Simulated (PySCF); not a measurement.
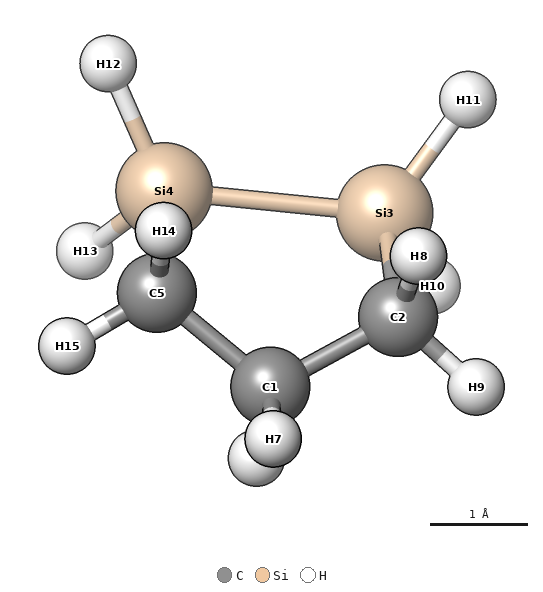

**Figure 1.** The input geometry (ball-and-stick view, seen at a tilt; atoms are numbered from 1 in the order of the input).

C₃H₁₀Si₂: NMR shielding calculation

C₃H₁₀Si₂, computed with GIAO PBE/pcSseg-1 NMR shielding, non-relativistic, IEF-PCM cyclohexane (PySCF 2.14.0).

The geometry comes from this level: GFN2-xTB. Figures and captions count atoms from 1; the log counts them from 0 in places.

**The program's output**
```
coarse grid: 12712 points
cycle   1  E = -698.6797704334  dE =  1.688e-01  |g| = 5.714e-01  |ddm| = 3.433e+00
cycle   2  E = -698.4743110815  dE =  2.055e-01  |g| = 1.016e+00  |ddm| = 1.677e+00
cycle   3  E = -698.7695677386  dE = -2.953e-01  |g| = 7.406e-02  |ddm| = 1.243e+00
cycle   4  E = -698.7712704306  dE = -1.703e-03  |g| = 1.897e-02  |ddm| = 1.285e-01
cycle   5  E = -698.7713567019  dE = -8.627e-05  |g| = 9.072e-03  |ddm| = 3.268e-02
cycle   6  E = -698.7713808352  dE = -2.413e-05  |g| = 1.578e-03  |ddm| = 1.094e-02
cycle   7  E = -698.7713814317  dE = -5.965e-07  |g| = 5.198e-04  |ddm| = 2.147e-03
final grid: 111200 points
cycle   8  E = -698.8107755503  dE = -1.802e-05  |g| = 1.156e-02  |ddm| = 2.839e-02
cycle   9  E = -698.8106944325  dE =  8.112e-05  |g| = 2.064e-02  |ddm| = 3.046e-02
cycle  10  E = -698.8108099470  dE = -1.155e-04  |g| = 1.003e-03  |ddm| = 2.130e-02
cycle  11  E = -698.8108102065  dE = -2.595e-07  |g| = 2.255e-04  |ddm| = 1.465e-03
cycle  12  E = -698.8108102184  dE = -1.190e-08  |g| = 5.111e-05  |ddm| = 2.044e-04
cycle  13  E = -698.8108102190  dE = -6.578e-10  |g| = 5.225e-06  |ddm| = 5.546e-05
```

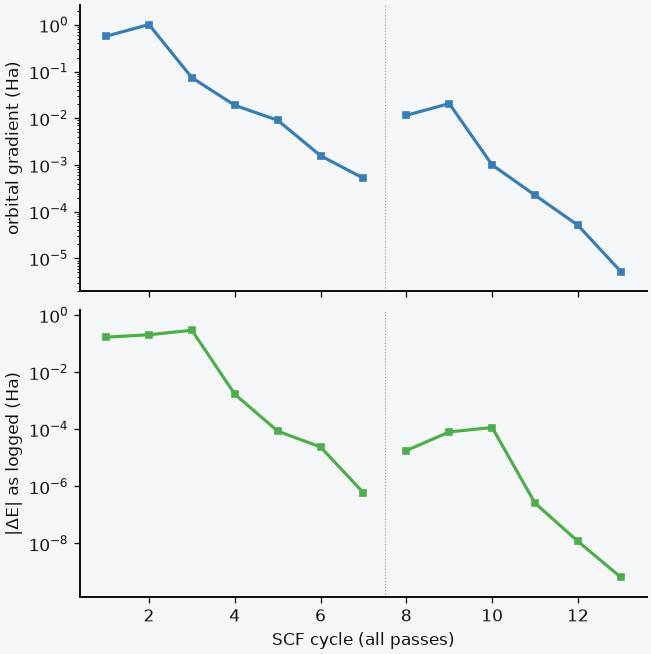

**Figure 2.** Convergence of the self-consistent field: orbital gradient and size of the energy change against the SCF cycle. The dotted line marks the change from a coarse to the final integration grid. The first 7 cycles use a coarse grid, the final grid takes over at cycle 8, and the field converges after 13 cycles in all.

```
converged SCF energy = -698.8108102190

GIAO shielding tensors (ppm)
atom      isotropic    diamagn.    paramagn.     s11        s22        s33       span
  0 C      151.379     248.202     -96.824    132.304    156.070    165.763     33.459
  1 C      166.168     251.111     -84.944    149.471    160.383    188.650     39.178
  2 Si     408.466     881.155    -472.690    370.590    390.412    464.394     93.804
  3 Si     408.493     881.156    -472.663    370.587    390.466    464.426     93.839
  4 C      166.176     251.111     -84.935    149.476    160.390    188.662     39.187
  5 H       30.459      31.726      -1.266     25.851     28.543     36.984     11.132
  6 H       29.024      30.130      -1.107     22.973     27.586     36.513     13.540
  7 H       30.917      31.364      -0.446     25.946     28.680     38.125     12.180
  8 H       29.949      30.114      -0.165     24.603     27.734     37.509     12.906
  9 H       27.843      29.146      -1.303     24.296     25.213     34.019      9.723
 10 H       27.720      28.954      -1.233     24.262     25.144     33.754      9.492
 11 H       27.721      28.955      -1.234     24.262     25.145     33.755      9.493
 12 H       27.841      29.144      -1.302     24.295     25.211     34.018      9.723
 13 H       30.918      31.364      -0.446     25.945     28.681     38.126     12.181
 14 H       29.948      30.112      -0.164     24.603     27.734     37.508     12.905
```

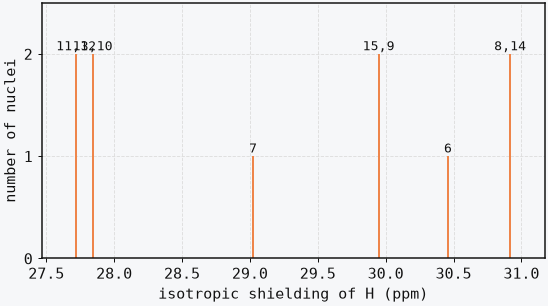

**Figure 3.** Isotropic shieldings of the hydrogen nuclei in this fixed geometry, labelled by atom number; shielding grows to the right, so chemical shift grows to the left. The least shielded is H11 (27.7 ppm), the most shielded H14 (30.9 ppm).

The run was set up as follows.

**Input file**
```
{"job": {"xc": "PBE", "basis": "pcSseg-1", "solvent": "cyclohexane", "kind": "nmr", "pop": false}, "charge": 0, "multiplicity": 1}
C     -0.964490    -0.704739    -0.545660
C      0.219749    -1.399382     0.128869
Si     1.704679    -0.190431     0.181959
Si     0.349875     1.682712     0.154965
C     -1.262541     0.650077     0.099002
H     -0.735866    -0.554837    -1.605220
H     -1.851199    -1.345330    -0.495346
H     -0.065644    -1.679340     1.145350
H      0.449276    -2.327288    -0.395463
H      2.559259    -0.409823    -0.993455
H      2.536834    -0.472281     1.357705
H      0.326609     2.583161     1.313735
H      0.425477     2.540969    -1.035802
H     -1.632054     0.486041     1.113674
H     -2.064377     1.148480    -0.446224
```

The first line tells a small driver script what to run in PySCF; the rest is the geometry in Å.

Command:
```bash
OMP_NUM_THREADS=1 python <driver script> task.json out
```

**Summary**

| quantity | value |
| --- | --- |
| outcome | converged |
| total energy | −698.810810 hartree |
| HOMO | −6.50 eV |
| LUMO | −0.62 eV |
| dipole moment | 0.97 D |
| isotropic shielding, C | 151.4 to 166.2 ppm |
| isotropic shielding, Si | 408.5 ppm |
| isotropic shielding, H | 27.7 to 30.9 ppm |
| hardware | 1 CPU thread, shared host |
| wall time | 8.1 s |
| peak memory | 0.93 GiB |

Hardware: one thread of AMD EPYC 9R45. The machine was shared with other jobs.
